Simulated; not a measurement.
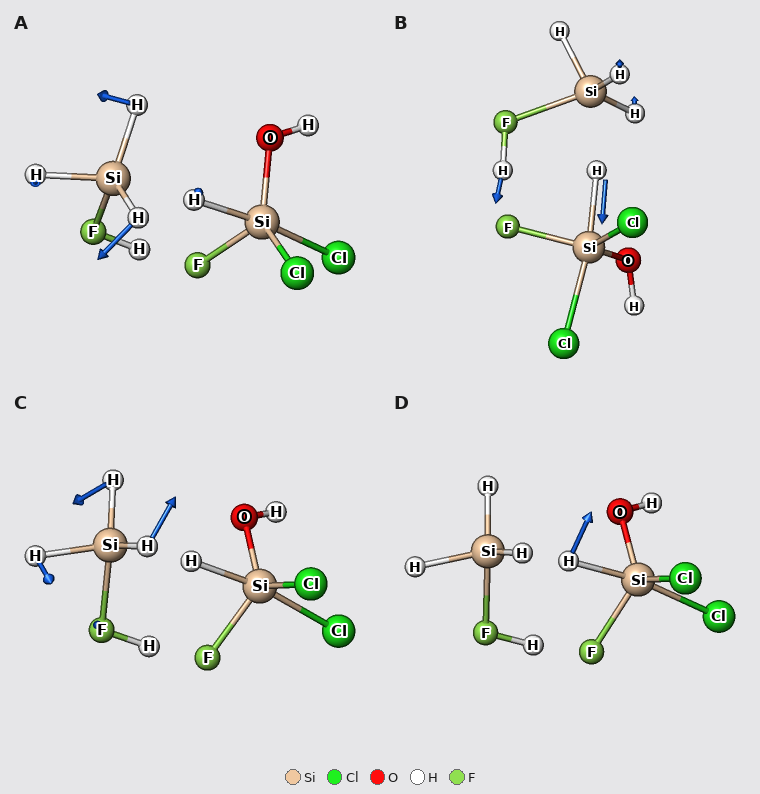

4 normal modes of one molecule or complex, as arrows. Harmonic vibrations computed with RKS PBE0-D4/def2-TZVP at a stationary point of the same level. It is a saddle point of order 1.

**Match the panels to the wavenumbers 151 cm⁻¹, 858 cm⁻¹, 1221 cm⁻¹, 1736 cm⁻¹.**

A: 858 cm⁻¹
B: 1736 cm⁻¹
C: 151 cm⁻¹
D: 1221 cm⁻¹

Run time: the PBE0-D4/def2-TZVP vibrational analysis behind this took 1.8 min of wall time on one NVIDIA H100 GPU, with 4 threads of AMD EPYC 7R13. Shared host and GPU; development build.
